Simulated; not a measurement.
# Electron–phonon scattering in CrW2 in the C11b ordering, part 2 of 4

Wanted: the electron–phonon coupling λ, α²F(ω) and the phonon-limited resistivity of CrW2 in the C11b ordering, on meshes from cheap to dear.

DFT LDA, scalar-relativistic, plane waves, PAW.

So far. Step 3 (Relaxing cell and atoms): The largest force is now 0.0012 eV/Å and the largest stress component 0.030 GPa. Step 4 (Tight relaxation): The largest force is now 5.2e-4 eV/Å and the largest stress component 0.0054 GPa, small enough for phonons. The relaxed cell has a = 3.037, c = 9.087 Å (conventional setting).

The structure was built from a prototype and need not be the compound's stable phase.

## 5. Phonons: q 2×2×2, k 6×6×6

Couplings are defined for a stable lattice alone, so phonons come first.

input.yaml

```yaml
crystal:
  lattice:
    - [3.0367536435, 0.0, 0.0]
    - [0.0, 3.0367536435, 0.0]
    - [1.5183768218, 1.5183768218, 4.543493521]
  atoms:
    - { symbol: Cr, position: [0.0, 0.0, 0.0] }
    - { symbol: W, position: [0.661720623, 0.661720623, 0.6765587539] }
    - { symbol: W, position: [0.338279377, 0.338279377, 0.3234412461] }
kpoints:
  mp_grid: { grid: [6, 6, 6] }
hamiltonian:
  xc: lda
scf:
  occupations: { method: methfessel_paxton, width: 0.2 }
output:
  eigenvalues: true
phonons:
  method: dfpt
  qmesh: [2, 2, 2]
  temperatures: { t_max: 1000, t_step: 50 }
  qpath:
    path:
      - [[0.0, 0.0, 0.0], [0.5, 0.5, 0.5], [0.5, 0.5, 0.75], [0.5, 0.0, 0.5], [0.0, 0.0, 0.0], [0.0, 0.0, 0.5], [0.4441595, 0.0, 0.72207975]]
      - [[0.5558405, 0.0, 0.27792025], [0.0, 0.0, 0.0]]
      - [[0.5, 0.5, 0.5], [0.5558405, 0.4441595, 0.5]]
      - [[0.4441595, 0.4441595, 0.9441595], [0.0, 0.0, 0.5]]
    npoints: 10
```

The run is started by

```console
> dft run input.yaml --threads 4 --pin off --max-ram 8192MiB --backend cpu --events-out ev --progress --plain --runs-dir out
```

Numbers of over 12 decimals in the logs are rounded to 6 here.

Log:

```text
Warning: phonons: the dynamical matrix that this run interpolates holds no multipole term above the dipole-dipole one, and a site of this crystal is no centre of inversion, so its interpolated transverse optical and acoustic branches and sound speeds can stay off near Gamma, and the density of states and the thermodynamics with them. What a run solves at a wave vector of phonons.qpoints, Gamma apart, where the deck admits one, is free of this, and under fd what a larger phonons.supercell samples
[...]
Crystal: 3 atoms, lattice volume = 41.900 Å³
Basis set: ecut = 420 eV, 779 PW (Γ), exchange–correlation on 72×72×72 points (8 copies of the dense FFT grid, shifted against one another)
Bands: 26, of which v1, the nominal top of the filled ones, is band 21 counted from 1 (20 counted from 0)
Symmetry: 16 space group operations
k-points: 30 of 216
[...]
SCF iter   1: F=—  HF=-23582.559100 eV  |F-HF|=—  |Δ(HF+E_count)|=         —  Δρ=8.18e-3  dr2=1.25e-2  ethr=1.77e-3  ⟨swp⟩=4.8  Hψ=3097  notcnv=0
[...]
SCF iter   9: F=-23582.555978 eV  HF=-23582.555978 eV  |F-HF|=7.28e-12  |Δ(HF+E_count)|=  1.82e-11  S|Δr|=    0.00e0  Δρ=8.78e-8  dr2=4.09e-12  ethr=1.00e-12  ⟨swp⟩=5.1  Hψ=3404  notcnv=0
SCF 1 converged in 9 iterations: F = -23582.555978 eV  dr2 = 4.09e-12
[...]
SCF iter   1: F=—  HF=-23582.555969 eV  |F-HF|=—  |Δ(HF+E_count)|=         —  Δρ=8.28e-7  dr2=2.63e-10  ethr=4.69e-8  ⟨swp⟩=3.7  Hψ=5036  notcnv=0
eigensolver tolerance schedule: the retry pair's looser diagonalisation over-reported the residual by 74909.89 of it (diagonalisation noise at an unbounded share of the residual, at the tolerance the schedule requests for it); recorded, not acted on — ethr = c·dr2/N_el stays at c = 1.0e-1
[...]
SCF iter   2: F=—  HF=-23582.555978 eV  |F-HF|=—  |Δ(HF+E_count)|=   9.83e-6  S|Δr|=    0.00e0  Δρ=5.22e-7  dr2=1.24e-10  ethr=1.00e-12  ⟨swp⟩=3.8  Hψ=2045  notcnv=0
[...]
SCF iter   4: F=-23582.555978 eV  HF=-23582.555978 eV  |F-HF|=1.46e-11  |Δ(HF+E_count)|=  1.46e-11  S|Δr|=    0.00e0  Δρ=1.31e-7  dr2=8.16e-12  ethr=1.00e-12  ⟨swp⟩=1.0  Hψ=1680  notcnv=0
SCF 2 converged in 4 iterations: F = -23582.555978 eV  dr2 = 8.16e-12
phonons: the bands overlap, so this run is a metal and interpolates without the dipole-dipole term. If the crystal is really an insulator or semiconductor, its LO-TO splitting is missing
NSCF: frozen V_eff on 30 k-points
[...]
DFPT response loops at q = (0, 0, 0) (fractional): preconditioner auto → Kerker (q_TF=auto, 2.729 Å⁻¹) (partly filled bands, converged f_vac=0.000); β = 1.00, the filter's whole step (`scf.mixing.beta` (0.50) is not read by the response loops under this deck's `scf.mixing.preconditioner`; to damp them name `kerker` or `kerker_dos`, under which they read `scf.mixing.beta`, and type it under 1.00, their step now; both keys bind the ground state too); Broyden in place of MSR1
[...]
SCF converged after 9 iterations
Stability not checked: this state was not tested for a lower state beside it, because cold or Methfessel-Paxton smearing, or corrected tetrahedra, fill the levels in a way that the test cannot read (fill_not_monotonic; see scf.lower_state_search)
Free energy (F): -23582.555978 eV
[...]
Internal energy: -23582.552953 eV  (E = F + TS)
E sigma→0 (E₀):  -23582.555222 eV
Entropy (-TS):   -0.003025 eV (-1.008 meV/atom)
Fermi energy:    22.231743 eV
[...]
--- Band table (eV; the first three rows and the last of 30) ---
  k-point 0: bands = [... 17 lower, 21.0038, 21.0757, 21.0757, 22.7632, 22.7632, 23.4036, 23.4036, 23.7600, ... 1 higher]
  k-point 1: bands = [... 17 lower, 21.0463, 21.0463, 21.1114, 22.0222, 22.0222, 23.5167, 23.7602, 23.8335, ... 1 higher]
  k-point 2: bands = [... 17 lower, 20.9914, 20.9914, 21.3960, 21.4072, 21.4072, 22.6567, 23.1517, 23.7754, ... 1 higher]
  k-point 29: bands = [... 17 lower, 19.7045, 19.8683, 21.5642, 22.6474, 23.0384, 23.0927, 24.3452, 25.9798, ... 1 higher]
--- Phonons (Γ-DFPT): 4 representative perturbations + reference (Σ response iterations 12) ---
  ASR residual: 2.570e-5 → 0.000e0 eV/Å²; symmetrization residual: 1.940e-6 eV/Å²
  ASR residual per site (eV/Å²): 2.57e-5 2.39e-5 2.39e-5
  Γ frequencies (cm⁻¹): 0.00 0.00 0.00 139.72 139.72 185.17 185.17 213.67 299.58
--- Phonons (arbitrary-q DFPT): 4 irreducible q on the 2×2×2 mesh ---
  q = [0.0000, 0.0000, 0.0000] (star 1, of the zone-centre solve; hermiticity 2.02e-7, symmetrization 7.99e-11): -0.00 0.00 0.00 139.72 139.72 185.17 185.17 213.67 299.58
  q = [0.0000, 0.0000, -0.5000] (star 1, 4 solved perturbations in 152 linear systems a pass and spin channel, the states on 46 of 216 k-point pairs; hermiticity 6.26e-7, symmetrization 9.68e-10): 80.75 80.75 113.89 113.89 143.85 169.35 205.19 205.19 255.77
  q = [0.0000, -0.5000, 0.0000] (star 4, 6 solved perturbations on 68 of 216 k-point pairs; hermiticity 6.94e-7, symmetrization 5.27e-11): 102.93 120.68 133.94 152.26 193.53 198.09 213.65 287.12 299.06
[...]
sum rule: each row above includes the acoustic sum rule's correction from the zone centre's row sums; it moved no ω² by more than (0.37 cm⁻¹)²
  mesh force constants: q→R imaginary residual 1.73e-17; ASR residual 2.570e-5 → 0.000e0 eV/Å²; symmetrization residual 1.421e-14 eV/Å²
  interpolated dispersion: 94 rows × 9 modes
  density of states and harmonic sums: on the 22×22×14 q-mesh, interpolated from the force constants of a 2×2×2 supercell (no non-analytic term)
  largest difference from the sums on the solved wave vectors: F 6.37e-2 eV, S 9.59e-5 and C_V 3.23e-5 eV/K
  zero-point energy: 0.103838 eV/cell   skipped modes (ω ≤ 0): 3   left out of the sums: 4.92e-5 of the cell's modes: C_V's classical limit lies that fraction below 3 k_B per atom; for a crystal, a wire or a layer, F and S can be off by more, and a phonons.interpolated_qmesh denser along its periods is the remedy for the sampling
```

The job ended after 25 s (4 threads of Intel Xeon Platinum 8375C at 2.90GHz (Ice Lake), shared host; peak memory 0.65 GiB; 89 s of CPU time).

This step gave:

```
zero point energy                                                              : 0.1038 eV/cell
share of imaginary modes in the plain interpolation between solved wavevectors : 0
highest frequency, solved or plainly interpolated                              : 299.9 cm⁻¹
Debye temperature (second moment)                                              : 364 K
```

Solved on the 2×2×2 mesh alone; all other wavevectors are interpolated. Phonon branches along the path, in cm⁻¹:

```tsv
point	branch 1	branch 2	branch 3	branch 4	branch 5	branch 6	branch 7	branch 8	branch 9
Γ	0	0	0	140	140	185	185	214	300
X	140	160	165	177	207	212	267	280	288
P	145	162	162	172	209	209	274	274	288
N	103	121	134	152	194	198	214	287	299
Γ	0	0	0	140	140	185	185	214	300
M	81	81	114	114	144	169	205	205	256
S	100	119	132	153	193	197	217	290	290
jump to S0	100	119	132	153	193	197	217	290	290
Γ	0	0	0	140	140	185	185	214	300
jump to X	140	160	165	177	207	212	267	280	288
R	139	158	163	178	206	210	266	279	288
jump to G	139	158	163	178	206	210	266	279	288
M	81	81	114	114	144	169	205	205	256
```

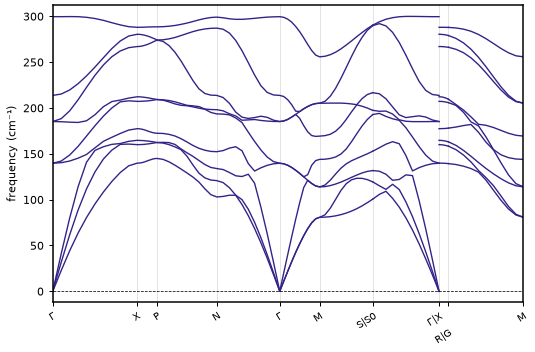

Phonon branches along the path.

Lowest modes at the softest wavevector of the mesh. Modes at q = (0.000, 0.000, 0.500), with each element's share of the kinetic energy:

```tsv
mode	frequency (cm⁻¹)	Cr %	W %
1	80.7	0	100
2	80.7	0	100
3	113.9	21	79
4	113.9	21	79
5	143.9	1	99
6	169.3	0	100
```

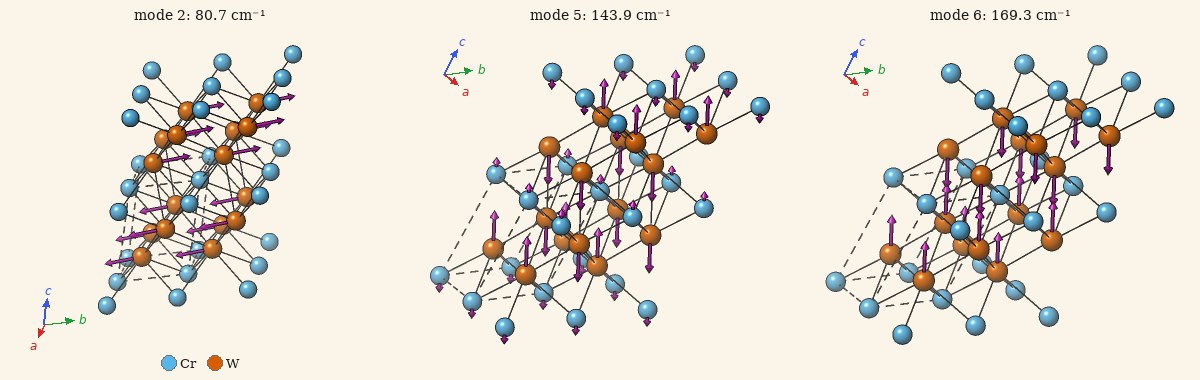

Displacement patterns of modes 2, 5 and 6 at q = (0.000, 0.000, 0.500); arrows are exaggerated. 2×2×2 cells are drawn. The axes are those of the cell as run, not the conventional ones. Some periodic images of atoms are drawn too.

Among the solved wavevectors the lowest mode, translations apart, is 80.7 cm⁻¹, so these are real on this k mesh.

## 6. Coupling and resistivity: q 2×2×2, k 6×6×6, scattering 8×8×8

A first run on coarse meshes.

input.yaml: that of step 5 with these lines changed.

```diff
@@ -28 +28,5 @@
     npoints: 10
+  electrical_resistivity:
+    mesh: [8, 8, 8]
+    temperatures: [20.0, 50.0, 77.0, 100.0, 150.0, 200.0, 300.0, 400.0, 600.0, 800.0]
+  electron_occupations: "off"
```

Log:

```text
[...]
Crystal: 3 atoms, lattice volume = 41.900 Å³
Basis set: ecut = 420 eV, 779 PW (Γ), exchange–correlation on 72×72×72 points (8 copies of the dense FFT grid, shifted against one another)
Bands: 26, of which v1, the nominal top of the filled ones, is band 21 counted from 1 (20 counted from 0)
Symmetry: 16 space group operations
k-points: 30 of 216
[...]
SCF iter   1: F=—  HF=-23582.559100 eV  |F-HF|=—  |Δ(HF+E_count)|=         —  Δρ=8.18e-3  dr2=1.25e-2  ethr=1.77e-3  ⟨swp⟩=4.8  Hψ=3097  notcnv=0
[...]
SCF iter   9: F=-23582.555978 eV  HF=-23582.555978 eV  |F-HF|=7.28e-12  |Δ(HF+E_count)|=  1.82e-11  S|Δr|=    0.00e0  Δρ=8.78e-8  dr2=4.09e-12  ethr=1.00e-12  ⟨swp⟩=5.1  Hψ=3404  notcnv=0
SCF 1 converged in 9 iterations: F = -23582.555978 eV  dr2 = 4.09e-12
[...]
SCF iter   4: F=-23582.555978 eV  HF=-23582.555978 eV  |F-HF|=1.46e-11  |Δ(HF+E_count)|=  1.46e-11  S|Δr|=    0.00e0  Δρ=1.31e-7  dr2=8.16e-12  ethr=1.00e-12  ⟨swp⟩=1.0  Hψ=1680  notcnv=0
SCF 2 converged in 4 iterations: F = -23582.555978 eV  dr2 = 8.16e-12
[...]
SCF iter   1: F=—  HF=-23582.559100 eV  |F-HF|=—  |Δ(HF+E_count)|=         —  Δρ=8.18e-3  dr2=1.25e-2  ethr=1.77e-3  ⟨swp⟩=4.8  Hψ=3097  notcnv=0
[...]
SCF iter   9: F=-23582.555978 eV  HF=-23582.555978 eV  |F-HF|=1.09e-11  |Δ(HF+E_count)|=  1.82e-11  S|Δr|=    0.00e0  Δρ=8.63e-8  dr2=3.93e-12  ethr=1.00e-12  ⟨swp⟩=1.9  Hψ=1781  notcnv=0
SCF 3 converged in 9 iterations: F = -23582.555978 eV  dr2 = 3.93e-12
[...]
SCF converged after 9 iterations
[...]
Free energy (F): -23582.555978 eV
[...]
Internal energy: -23582.552953 eV  (E = F + TS)
E sigma→0 (E₀):  -23582.555222 eV
Entropy (-TS):   -0.003025 eV (-1.008 meV/atom)
Fermi energy:    22.231743 eV
[...]
--- Band table (eV; the first three rows and the last of 30) ---
  k-point 0: bands = [... 17 lower, 21.0038, 21.0757, 21.0757, 22.7632, 22.7632, 23.4036, 23.4036, 23.7600, ... 1 higher]
  k-point 1: bands = [... 17 lower, 21.0463, 21.0463, 21.1114, 22.0222, 22.0222, 23.5167, 23.7602, 23.8335, ... 1 higher]
  k-point 2: bands = [... 17 lower, 20.9914, 20.9914, 21.3960, 21.4072, 21.4072, 22.6567, 23.1517, 23.7754, ... 1 higher]
  k-point 29: bands = [... 17 lower, 19.7045, 19.8683, 21.5642, 22.6474, 23.0384, 23.0927, 24.3452, 25.9798, ... 1 higher]
[...]
ASR residual: 2.942e-5 → 0.000e0 eV/Å²; symmetrization residual: 2.865e-7 eV/Å²
  ASR residual per site (eV/Å²): 2.32e-5 2.94e-5 2.94e-5
  Γ frequencies (cm⁻¹): 0.00 0.00 0.00 139.72 139.72 185.17 185.17 213.67 299.58
--- Phonons (arbitrary-q DFPT): 4 irreducible q on the 2×2×2 mesh ---
[...]
interpolated dispersion: 94 rows × 9 modes
[...]
--- Electrical resistivity: potentials and phonons of a 2×2×2 supercell ---
  scattering by harmonic phonons alone, with no dipole-dipole term; scattering by other electrons, impurities, surfaces and spin disorder is left out, and so is spin–orbit coupling
  the resistivity is that of a variational response, whose dependence on the energy is improved iteratively
  at the Fermi level of each mesh (of a tensor a third of its trace):
           mesh   spin    states/(eV spin)  plasma energy (eV)         λ      λ_tr    ħω_log (meV)
          8×8×8                     0.8864              6.8006    0.4388    0.4202          21.465
          4×4×4                    18.6444              4.9803    1.8186    7.7977          24.068
  resistivity on the deck's mesh, µΩ·cm:
     T (K)       trace/3  mesh converged            xx            yy            zz    lowest order   relaxation time
     20.00     2.9359e-3              no     2.9233e-3     2.9233e-3     2.9610e-3       6.0506e-3         3.5279e-3
     50.00     2.4914e-1              no     2.4943e-1     2.4943e-1     2.4856e-1       3.6299e-1         2.6644e-1
     77.00     9.7765e-1              no     9.8291e-1     9.8291e-1     9.6713e-1        1.2137e0          1.0371e0
    100.00      1.8420e0              no      1.8589e0      1.8589e0      1.8081e0        2.1301e0          1.9458e0
    150.00      3.9095e0              no      3.9629e0      3.9629e0      3.8025e0        4.2475e0          4.1090e0
    200.00      5.9171e0              no      6.0081e0      6.0081e0      5.7352e0        6.3215e0          6.2058e0
    300.00      9.6676e0              no      9.8272e0      9.8272e0      9.3483e0        1.0268e1          1.0123e1
    400.00      1.3196e1              no      1.3419e1      1.3419e1      1.2751e1        1.4055e1          1.3811e1
    600.00      1.9919e1              no      2.0250e1      2.0250e1      1.9256e1        2.1443e1          2.0835e1
    800.00      2.6340e1              no      2.6750e1      2.6750e1      2.5519e1        2.8737e1          2.7541e1
  mean free path at 20 K (of a tensor a third of its trace): 41077 nm by what each carries, 25643 by the Fermi surface alone
  Hall coefficient in a weak field at 20 K (a third of the trace): 1.651e-10 m³/C (how far it moves between the two finest meshes is not known); by each state's relaxation time: 1.827e-10 m³/C; by a constant relaxation time: 4.710e-11 m³/C
[...]
the resistivity times a path that all electrons share, by the Fermi surface of the deck's mesh alone (a third of the trace): 7.526e-16 Ω·m²
  not converged in the mesh (λ; λ_tr; the resistivity at 20 K by 35.02 %; the resistivity at 50 K by 117.01 %; the resistivity at 77 K by 135.73 %; the resistivity at 100 K by 148.24 %; the resistivity at 150 K by 165.76 %; the resistivity at 200 K by 166.20 %; the resistivity at 300 K by 163.54 %; the resistivity at 400 K by 157.27 %; the resistivity at 600 K by 149.09 %; the resistivity at 800 K by 143.57 %): betwe [...]
  vibrations of 8 cells: unjudged by the run; compare a larger repeat
  the changes of the potential over all sites missed a rigid shift's by 0.00 % (the site terms' by 0.00 %)
  between the force constants' wavevectors the phonons are obtained by Fourier interpolation alone: phonons.electron_occupations is off
```

Wall time 73 s (4 threads); peak memory 0.84 GiB; 4.3 min of CPU time.

Numbers from this step:

```yaml
resistivity_at_300_k: 9.668 μΩ cm, mean of the axes
coupling_constant_lambda: 0.4388
density_of_states_at_the_fermi_level: 0.8864 states/eV a spin and cell
log_mean_phonon_energy_omega_log: 21.46 meV
transport_coupling_constant_lambda_tr: 0.4158, 0.4158, 0.429 (xx, yy, zz)
drude_plasma_energy: 6.737, 6.737, 6.927 eV (xx, yy, zz)
resistivity_times_mean_free_path: 7.774, 7.774, 7.031 × 10⁻¹⁶ Ω m² (xx, yy, zz)
second_moment_phonon_energy_omega: 23.89 meV, from the broadened α²F curve
```

Resistivity, by row:

```tsv
T (K)	ρ_xx (μΩ cm)	ρ_yy	ρ_zz	ρ by Ziman's lowest order, mean	ρ by relaxation times, mean	within 2 % of the coarser mesh
20	0.002923	0.002923	0.002961	0.006051	0.003528	no
50	0.2494	0.2494	0.2486	0.363	0.2664	no
77	0.9829	0.9829	0.9671	1.214	1.037	no
100	1.859	1.859	1.808	2.13	1.946	no
150	3.963	3.963	3.803	4.248	4.109	no
200	6.008	6.008	5.735	6.322	6.206	no
300	9.827	9.827	9.348	10.27	10.12	no
400	13.42	13.42	12.75	14.06	13.81	no
600	20.25	20.25	19.26	21.44	20.84	no
800	26.75	26.75	25.52	28.74	27.54	no
```

By its own test the run is not converged in the mesh. λ = 0.439 and 9.67 μΩ cm at 300 K. The run's own test puts 164 % between its two finest meshes on the component of the resistivity at 300 K that moves most, so it is not converged. By the run's own test λ moves by 314 % between its two finest scattering meshes.

[end of part 2 of 4]

[Logs are printed without paths, hosts, clocks, repeated set-up lines and the standing remarks that a program may print on its own settings, such as how far it seeks lower states.]

[Hosts, paths, dates, database ids (printed as entryN), source tags and the programs' standing remarks are cut or masked in the printed files.]
